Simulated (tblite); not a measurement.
## Run report: C$_{6}$H$_{12}$SSi$_{2}$, geometry relaxation (part 1 of 3)

System: C$_{6}$H$_{12}$SSi$_{2}$.
Method: GFN2-xTB geometry optimisation, gas phase (tblite 0.8.0).

It belongs to a series of runs on one base structure; here: constitutional isomer.

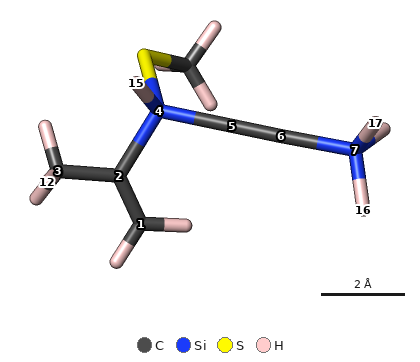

Figure 1. The structure as given in the input (stick view, seen at a tilt; atoms are numbered from 1 in the order of the input).

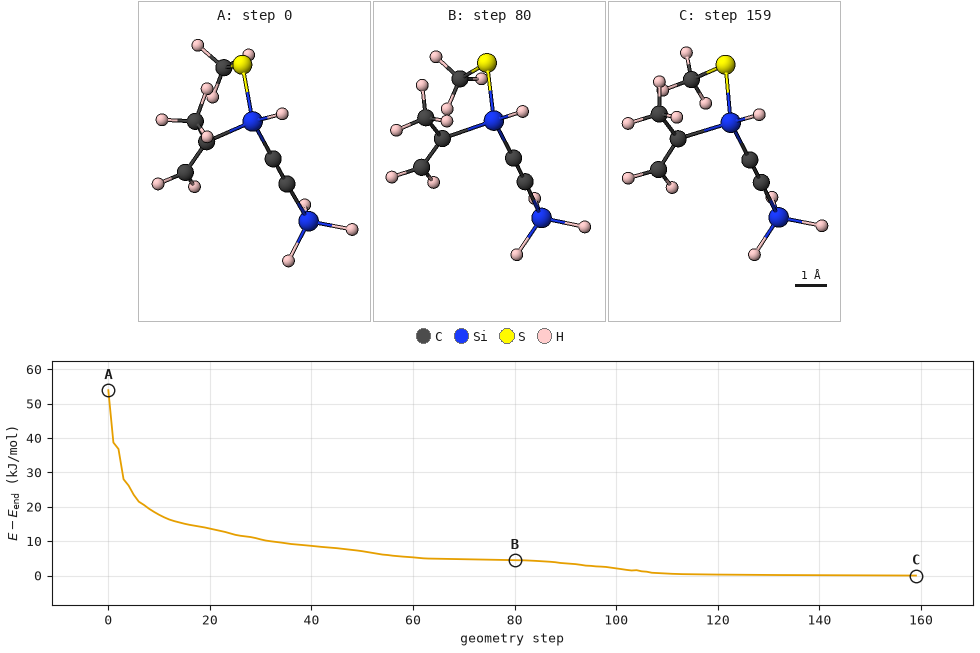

Figure 2. Frames of the relaxation (ball-and-stick view, seen at a tilt) above the curves, on which the letters mark them (steps are counted from 0).

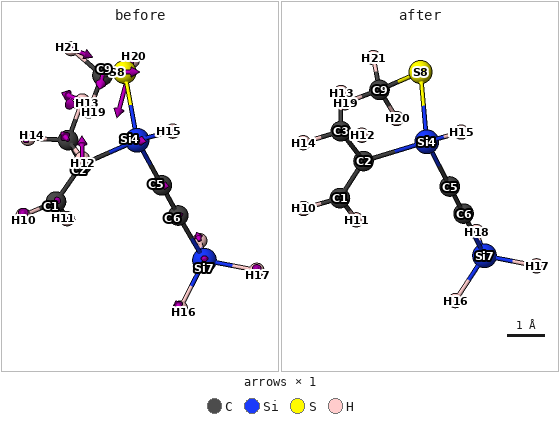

Figure 3. Before (left) and after (right) the relaxation, at one scale (ball-and-stick view, seen at a tilt). The pink arrows give the displacements, at true length. The energy falls by 53.9 kJ/mol in 159 geometry steps. The largest force component goes from 1.8 to 0.007 eV/Å. H20 moves most after the best rigid fit: 1.72 Å. Largest moves by element: H 1.72 Å, C 0.59 Å, S 0.45 Å, Si 0.33 Å. Among the contacts that change: Si4–S8 2.111 → 2.169 Å, C9–H21 1.136 → 1.085 Å, C3–H13 1.139 → 1.090 Å, C2–Si4 1.850 → 1.894 Å. Among the angles that change: Si4–S8–C9 114.9° → 99.3°, C2–Si4–H15 104.9° → 114.6°, H16–Si7–H17 103.8° → 111.1°. (Atoms are counted from 1 in the order of the input.)

The input that produced these results follows, with the program's output.

## The input
```
{"job": {"kind": "relax", "xc": "GFN2-xTB", "basis": "xTB"}, "charge": 0, "multiplicity": 1}
C     -1.038000    -1.896800    -0.808400
C     -1.400100    -1.279800     0.294900
C     -2.634300    -1.702300     1.048000
Si    -0.439100     0.104800     1.057500
C      1.266700     0.097500     0.439500
C      2.411800     0.093200     0.023600
Si     4.147400     0.105800    -0.568600
S     -1.375400     1.978900     0.799200
C     -0.956700     2.827100    -0.720600
H     -1.621200    -2.712200    -1.248900
H     -0.134000    -1.570500    -1.325100
H     -2.471100    -2.546700     1.728500
H     -3.001700    -0.782900     1.610500
H     -3.389500    -1.941700     0.287500
H     -0.455400    -0.180800     2.529400
H      4.419600    -1.134800    -1.321700
H      5.090600     0.033800     0.589000
H      4.335300     1.311700    -1.331800
H     -0.469800     2.229800    -1.479500
H     -0.383400     3.748200    -0.420300
H     -1.910400     3.234700    -1.183400
```

The first line tells a small driver script what to run in tblite; the rest is the geometry in Å.

Command:
```bash
OMP_NUM_THREADS=1 python <driver script> task.json out
```

## Log
```
step      E/eV     max force
  0    -695.63220    2.078
  1    -695.79010    3.362
  2    -695.80956    2.810
  3    -695.90081    0.488
  4    -695.91992    0.341
  5    -695.94764    0.753
  6    -695.96837    0.312
  7    -695.97811    0.274
  8    -695.98957    0.295
  9    -695.99924    0.334
 10    -696.00798    0.264
 11    -696.01563    0.186
 12    -696.02224    0.194
 13    -696.02713    0.180
 14    -696.03121    0.220
 15    -696.03502    0.196
 16    -696.03830    0.135
 17    -696.04091    0.151
 18    -696.04335    0.139
 19    -696.04623    0.163
 20    -696.04957    0.145
 21    -696.05292    0.148
 22    -696.05614    0.159
 23    -696.05976    0.172
 24    -696.06419    0.188
 25    -696.06843    0.149
 26    -696.07122    0.115
 27    -696.07304    0.100
 28    -696.07508    0.130
 29    -696.07819    0.149
 30    -696.08222    0.158
 31    -696.08570    0.122
 32    -696.08791    0.105
 33    -696.08969    0.110
 34    -696.09174    0.114
 35    -696.09408    0.148
 36    -696.09612    0.124
 37    -696.09761    0.085
 38    -696.09883    0.081
 39    -696.10015    0.112
 40    -696.10172    0.149
 41    -696.10337    0.131
 42    -696.10484    0.099
 43    -696.10608    0.095
 44    -696.10728    0.083
 45    -696.10870    0.122
 46    -696.11043    0.118
 47    -696.11225    0.098
 48    -696.11394    0.123
 49    -696.11570    0.119
 50    -696.11780    0.155
 51    -696.12037    0.136
 52    -696.12285    0.199
 53    -696.12556    0.113
 54    -696.12801    0.112
 55    -696.12932    0.137
 56    -696.13138    0.111
 57    -696.13287    0.113
 58    -696.13412    0.086
 59    -696.13513    0.081
 60    -696.13630    0.100
 61    -696.13781    0.121
 62    -696.13926    0.102
 63    -696.13998    0.047
 64    -696.14026    0.038
 65    -696.14051    0.038
 66    -696.14084    0.050
 67    -696.14124    0.050
 68    -696.14160    0.042
 69    -696.14186    0.034
 70    -696.14207    0.031
 71    -696.14229    0.042
 72    -696.14252    0.041
 73    -696.14278    0.043
 74    -696.14304    0.035
 75    -696.14331    0.039
 76    -696.14358    0.038
 77    -696.14385    0.037
 78    -696.14412    0.033
 79    -696.14437    0.032
 80    -696.14461    0.036
 81    -696.14491    0.036
 82    -696.14536    0.057
 83    -696.14603    0.070
 84    -696.14685    0.092
 85    -696.14771    0.099
 86    -696.14853    0.075
 87    -696.14965    0.130
 88    -696.15100    0.137
 89    -696.15323    0.104
 90    -696.15435    0.069
 91    -696.15540    0.132
 92    -696.15678    0.169
 93    -696.15885    0.158
 94    -696.16126    0.213
 95    -696.16200    0.126
 96    -696.16357    0.058
 97    -696.16425    0.083
 98    -696.16530    0.152
 99    -696.16739    0.162
100    -696.16976    0.152
101    -696.17177    0.093
102    -696.17403    0.110
103    -696.17594    0.083
104    -696.17499    0.293
105    -696.17843    0.083
106    -696.17963    0.103
107    -696.18278    0.091
108    -696.18364    0.185
109    -696.18462    0.076
110    -696.18529    0.070
111    -696.18597    0.079
112    -696.18661    0.046
113    -696.18693    0.045
114    -696.18717    0.032
115    -696.18739    0.038
116    -696.18766    0.040
117    -696.18791    0.054
118    -696.18811    0.033
119    -696.18824    0.022
120    -696.18832    0.018
121    -696.18839    0.018
122    -696.18847    0.025
123    -696.18856    0.028
124    -696.18866    0.023
125    -696.18879    0.030
126    -696.18894    0.038
127    -696.18910    0.039
128    -696.18927    0.032
129    -696.18942    0.023
130    -696.18954    0.021
131    -696.18960    0.024
132    -696.18966    0.018
133    -696.18971    0.015
134    -696.18979    0.015
135    -696.18987    0.017
136    -696.18995    0.017
137    -696.19001    0.014
138    -696.19005    0.013
139    -696.19009    0.013
140    -696.19012    0.014
141    -696.19016    0.014
142    -696.19020    0.016
143    -696.19026    0.020
144    -696.19033    0.018
145    -696.19040    0.024
146    -696.19048    0.024
147    -696.19054    0.020
148    -696.19060    0.017
149    -696.19066    0.014
150    -696.19072    0.016
151    -696.19079    0.022
152    -696.19087    0.021
153    -696.19094    0.016
154    -696.19100    0.016
155    -696.19106    0.016
156    -696.19111    0.023
157    -696.19117    0.021
158    -696.19121    0.013
159    -696.19123    0.008
```

## Trajectory as extended XYZ (Å, eV, eV/Å), 23 of the 160 frames kept, from step=0 to step=159
```
21
Properties=species:S:1:pos:R:3:forces:R:3 step=0 energy=-695.63220
C    -1.0380   -1.8968   -0.8084    0.3520  -0.2840  -0.9330
C    -1.4001   -1.2798    0.2949   -0.5450  -0.6570   0.4180
C    -2.6343   -1.7023    1.0480   -0.6450   1.3630  -0.0730
Si   -0.4391    0.1048    1.0575    0.2570  -0.4460   1.1530
C     1.2667    0.0975    0.4395    1.4380   0.0600  -0.5510
C     2.4118    0.0932    0.0236   -0.9310   0.0190   0.3510
Si    4.1474    0.1058   -0.5686    0.7820  -0.7300   0.4820
S    -1.3754    1.9789    0.7992   -0.8510   0.6020   0.6500
C    -0.9567    2.8271   -0.7206   -0.5920   1.8410  -0.7600
H    -1.6212   -2.7122   -1.2489    0.3630   0.3470   0.1520
H    -0.1340   -1.5705   -1.3251   -0.3660  -0.3330  -0.0070
H    -2.4711   -2.5467    1.7285   -0.0270   0.4160  -0.2550
H    -3.0017   -0.7829    1.6105    0.2430  -1.3260  -0.3630
H    -3.3895   -1.9417    0.2875   -0.0030  -0.2300   0.4950
H    -0.4554   -0.1808    2.5294    0.0180   0.3780  -0.5010
H     4.4196   -1.1348   -1.3217   -0.1630   0.2080  -0.0700
H     5.0906    0.0338    0.5890   -0.3680   0.1710  -0.2670
H     4.3353    1.3117   -1.3318    0.0820   0.3690  -0.2980
H    -0.4698    2.2298   -1.4795    0.2740  -0.0790   0.2480
H    -0.3834    3.7482   -0.4203   -0.1740  -1.0560  -0.4700
H    -1.9104    3.2347   -1.1834    0.8550  -0.6340   0.5990
21
Properties=species:S:1:pos:R:3:forces:R:3 step=7 energy=-695.97811
C    -1.0343   -1.8973   -0.8289    0.0320  -0.0320  -0.0160
C    -1.4001   -1.3022    0.2977   -0.1490   0.1400  -0.1610
C    -2.6636   -1.6733    1.0141   -0.0700  -0.0440   0.0960
Si   -0.4202    0.1009    1.0917   -0.0120   0.1270  -0.0110
C     1.3014    0.1124    0.4263   -0.0570   0.0650   0.0310
C     2.4422    0.0924    0.0221   -0.0150   0.0090   0.0310
Si    4.1954    0.0848   -0.5635   -0.0200  -0.0520   0.0320
S    -1.4464    2.0259    0.8449    0.1030  -0.1300   0.0110
C    -0.9783    2.8585   -0.7228    0.0470  -0.0080   0.0340
H    -1.6018   -2.7042   -1.2677   -0.0470   0.0320  -0.0240
H    -0.1370   -1.6106   -1.3498    0.0690  -0.0460  -0.0070
H    -2.4760   -2.4943    1.7000    0.0740  -0.1730   0.0480
H    -3.0231   -0.8451    1.6199   -0.0940   0.0940  -0.0890
H    -3.4449   -1.9824    0.3229    0.0180   0.0040  -0.0170
H    -0.4484   -0.1227    2.5412    0.0470   0.1900  -0.0580
H     4.4009   -1.1300   -1.3542   -0.0030   0.0230  -0.0700
H     5.0767    0.0601    0.6041    0.0040   0.0480   0.0220
H     4.3492    1.3103   -1.3454    0.0910   0.0170  -0.0670
H    -0.4442    2.2191   -1.4192   -0.0990  -0.1840   0.1770
H    -0.3465    3.7068   -0.4667   -0.0650  -0.0310   0.0110
H    -1.9101    3.2077   -1.1671    0.1470  -0.0490   0.0270
21
Properties=species:S:1:pos:R:3:forces:R:3 step=14 energy=-696.03121
C    -1.0417   -1.8906   -0.8383   -0.0110  -0.0110  -0.0060
C    -1.4340   -1.2704    0.2677    0.0850  -0.0440  -0.0090
C    -2.6787   -1.6745    1.0042   -0.0660   0.0340  -0.0240
Si   -0.4312    0.1147    1.0725    0.0190   0.2160   0.0390
C     1.3013    0.1473    0.4264   -0.1080  -0.0210  -0.0180
C     2.4456    0.1018    0.0335    0.0290   0.0450  -0.0440
Si    4.1987    0.0833   -0.5639   -0.0400   0.0020   0.0010
S    -1.4521    2.0377    0.8849    0.0290  -0.0260   0.0610
C    -0.9662    2.8264   -0.6897   -0.0410  -0.0180   0.0150
H    -1.6141   -2.6904   -1.2820   -0.0630  -0.0240  -0.0020
H    -0.1237   -1.6427   -1.3455   -0.0020   0.0680   0.0210
H    -2.4487   -2.4965    1.6816    0.0300   0.0260   0.0490
H    -3.0713   -0.8482    1.5928    0.0100   0.0200   0.0240
H    -3.4606   -2.0110    0.3298   -0.0040  -0.0560  -0.1250
H    -0.4229   -0.0118    2.5276    0.0100  -0.0360   0.0240
H     4.3921   -1.1121   -1.3906   -0.0040   0.0040   0.0440
H     5.0700    0.0879    0.6122    0.0050  -0.0300  -0.0120
H     4.3973    1.2902   -1.3660    0.0200   0.0490  -0.0340
H    -0.4565    2.1157   -1.3296    0.0370   0.0150   0.0240
H    -0.3328    3.6826   -0.4649    0.0420  -0.1490  -0.0070
H    -1.8796    3.1777   -1.1632    0.0250  -0.0640  -0.0190
21
Properties=species:S:1:pos:R:3:forces:R:3 step=22 energy=-696.05614
C    -1.0447   -1.8735   -0.8320   -0.0300   0.0950  -0.0640
C    -1.4388   -1.2409    0.2662    0.1170  -0.0900   0.0580
C    -2.6834   -1.6674    0.9866   -0.0340   0.0540  -0.0110
Si   -0.4464    0.1454    1.0872    0.0720   0.0620   0.0210
C     1.2705    0.1707    0.3898   -0.0230   0.0470   0.0300
C     2.4208    0.1522    0.0091    0.0380   0.0230  -0.0510
Si    4.1836    0.1083   -0.5733   -0.0420  -0.0210   0.0000
S    -1.4620    2.0668    0.9432    0.0390  -0.1120  -0.0340
C    -0.9575    2.7651   -0.6631    0.0530   0.0100  -0.0270
H    -1.6368   -2.6627   -1.2738    0.0440  -0.0050   0.0170
H    -0.1302   -1.6235   -1.3432    0.0100   0.0270  -0.0110
H    -2.4389   -2.4650    1.6896   -0.0130   0.0280  -0.0110
H    -3.1080   -0.8424    1.5531   -0.0680   0.0220  -0.0080
H    -3.4239   -2.0411    0.2838   -0.0580  -0.0460   0.0300
H    -0.3985    0.0127    2.5405    0.0100  -0.0770   0.0230
H     4.3771   -1.1057   -1.3745   -0.0440   0.0260   0.0130
H     5.0600    0.0790    0.6013   -0.0490   0.0230  -0.0090
H     4.4308    1.3018   -1.3888   -0.0250  -0.0120   0.0250
H    -0.4434    2.0287   -1.2676   -0.0210  -0.1160   0.0090
H    -0.2876    3.5953   -0.4616   -0.0230   0.0610  -0.0300
H    -1.8518    3.1133   -1.1730    0.0460   0.0000   0.0300
21
Properties=species:S:1:pos:R:3:forces:R:3 step=29 energy=-696.07819
C    -1.0412   -1.8264   -0.8355   -0.0030   0.0190   0.0390
C    -1.4257   -1.2237    0.2850   -0.0250  -0.0640  -0.0840
C    -2.6921   -1.6540    0.9731    0.0120   0.0710  -0.0110
Si   -0.4325    0.1532    1.1279   -0.0500  -0.1000  -0.0710
C     1.2533    0.2261    0.3715   -0.0930  -0.0050   0.1080
C     2.3922    0.2160   -0.0378    0.1480  -0.0110  -0.0170
Si    4.1597    0.1298   -0.5875   -0.0030   0.0030  -0.0540
S    -1.4549    2.0570    0.9691   -0.0460   0.0160   0.1250
C    -0.9241    2.6950   -0.6476   -0.0210   0.0550  -0.0430
H    -1.6344   -2.6219   -1.2695    0.0730   0.0910  -0.0360
H    -0.1281   -1.5738   -1.3539   -0.0660   0.0020   0.0760
H    -2.4520   -2.4173    1.7131   -0.0240   0.0140   0.0400
H    -3.1679   -0.8212    1.4910    0.0350  -0.0290  -0.0510
H    -3.3982   -2.0783    0.2600    0.0250   0.0000   0.0470
H    -0.3656   -0.0277    2.5723    0.0240  -0.0280   0.0550
H     4.3310   -1.1031   -1.3626   -0.0300   0.0300  -0.0250
H     5.0185    0.0862    0.5974   -0.0340   0.0320   0.0270
H     4.4416    1.3171   -1.3995   -0.0070  -0.0220   0.0000
H    -0.4377    1.9108   -1.2090    0.0720  -0.0580  -0.1030
H    -0.2462    3.5261   -0.4848    0.0730  -0.0030   0.0140
H    -1.8048    3.0469   -1.1730   -0.0600  -0.0140  -0.0360
21
Properties=species:S:1:pos:R:3:forces:R:3 step=36 energy=-696.09612
C    -1.0378   -1.7846   -0.8411    0.0440  -0.0170   0.0020
C    -1.4294   -1.2215    0.2946   -0.0120   0.0120  -0.0030
C    -2.7024   -1.6410    0.9705   -0.0110  -0.0060  -0.0230
Si   -0.4311    0.1351    1.1623    0.0040  -0.0620   0.0330
C     1.2545    0.2536    0.4153   -0.0070  -0.0650  -0.0160
C     2.3746    0.2561   -0.0450   -0.0070  -0.0150   0.0340
Si    4.1332    0.1498   -0.6089   -0.0020   0.0440  -0.0020
S    -1.4355    2.0480    0.9990    0.0280   0.0440  -0.1120
C    -0.8968    2.6320   -0.6507    0.0030  -0.0430   0.0340
H    -1.6090   -2.5640   -1.3243   -0.0370   0.0370  -0.0020
H    -0.1171   -1.5095   -1.3270    0.0410   0.0210  -0.0070
H    -2.4791   -2.3573    1.7630    0.0020   0.0760   0.0130
H    -3.2032   -0.7831    1.4173    0.0010  -0.0330   0.0030
H    -3.3795   -2.1192    0.2651   -0.0060  -0.0080   0.0030
H    -0.3268   -0.0929    2.6004   -0.0380   0.0250   0.0140
H     4.2718   -1.0860   -1.3842    0.0120   0.0170  -0.0050
H     4.9521    0.1186    0.6044    0.0350  -0.0130  -0.0140
H     4.4458    1.3268   -1.4218   -0.0100  -0.0040  -0.0200
H    -0.4218    1.8267   -1.2029   -0.0360   0.0240   0.0470
H    -0.1931    3.4483   -0.5043   -0.0580  -0.0370  -0.0260
H    -1.7784    2.9811   -1.1821    0.0560   0.0060   0.0450
21
Properties=species:S:1:pos:R:3:forces:R:3 step=43 energy=-696.10608
C    -1.0225   -1.7486   -0.8466   -0.0400   0.0150  -0.0140
C    -1.4315   -1.2154    0.2974    0.0000   0.0160   0.0490
C    -2.7125   -1.6281    0.9584   -0.0130  -0.0140   0.0210
Si   -0.4325    0.1120    1.2003    0.0400  -0.0060   0.0410
C     1.2456    0.2166    0.4374    0.0570   0.0120   0.0120
C     2.3630    0.2740   -0.0261   -0.0200  -0.0250  -0.0070
Si    4.1120    0.1830   -0.6211    0.0170  -0.0100   0.0080
S    -1.4139    2.0357    1.0099    0.0140   0.0180  -0.0030
C    -0.8737    2.5750   -0.6493   -0.0140  -0.0120   0.0170
H    -1.6040   -2.4923   -1.3695   -0.0160  -0.0280  -0.0190
H    -0.0897   -1.4659   -1.3074   -0.0070  -0.0040   0.0120
H    -2.4938   -2.2778    1.8056    0.0340  -0.0450  -0.0040
H    -3.2417   -0.7640    1.3544   -0.0250   0.0730  -0.0560
H    -3.3666   -2.1617    0.2728    0.0100  -0.0270  -0.0260
H    -0.3313   -0.1128    2.6392   -0.0480   0.0260  -0.0070
H     4.2384   -1.0508   -1.3990    0.0110  -0.0300  -0.0210
H     4.9329    0.1335    0.5899    0.0580   0.0170  -0.0190
H     4.4432    1.3382   -1.4570   -0.0460   0.0310   0.0250
H    -0.4205    1.7479   -1.1856   -0.0240   0.0340   0.0110
H    -0.1587    3.3836   -0.5273    0.0080  -0.0320  -0.0070
H    -1.7513    2.9349   -1.1771    0.0050  -0.0100  -0.0120
21
Properties=species:S:1:pos:R:3:forces:R:3 step=51 energy=-696.12037
C    -1.0301   -1.6995   -0.8520    0.0520  -0.0310  -0.0320
C    -1.4312   -1.2120    0.3131    0.0270   0.1140   0.0540
C    -2.7269   -1.6115    0.9452    0.0620  -0.0520  -0.0090
Si   -0.4186    0.0838    1.2541    0.0510   0.0500   0.0470
C     1.2740    0.1667    0.5041    0.0210   0.0310   0.0190
C     2.3726    0.2474   -0.0027   -0.0730  -0.0410   0.1060
Si    4.1115    0.2026   -0.6408   -0.0670  -0.0030   0.0530
S    -1.3711    2.0269    1.0292    0.0160  -0.0740   0.0760
C    -0.8549    2.5117   -0.6476   -0.0040  -0.0110  -0.0340
H    -1.6135   -2.4042   -1.4227   -0.0610  -0.0440   0.0120
H    -0.0802   -1.4246   -1.2753    0.0670   0.0290  -0.0810
H    -2.5163   -2.1835    1.8466   -0.0440  -0.0110   0.0930
H    -3.2971   -0.7320    1.2295   -0.0630   0.0650   0.0370
H    -3.3256   -2.2261    0.2806   -0.0500  -0.0440  -0.0860
H    -0.4026   -0.1070    2.7064    0.0160  -0.0040  -0.1350
H     4.2246   -1.0226   -1.4331    0.0420  -0.0230  -0.0330
H     4.9887    0.1706    0.5322    0.0120   0.0000  -0.0310
H     4.3696    1.3846   -1.4624   -0.0230   0.0310  -0.0150
H    -0.4404    1.6628   -1.1770    0.0130  -0.0390  -0.0130
H    -0.1132    3.2973   -0.5587    0.0610   0.0340  -0.0120
H    -1.7284    2.8856   -1.1693   -0.0550   0.0250  -0.0180
```

The GFN2-xTB geometry optimisation behind this (21 atoms in its input) took 3.3 s of wall time on one thread of Arm Neoverse N1, with a peak memory of 0.18 GiB. The host was shared, so the time is rough.
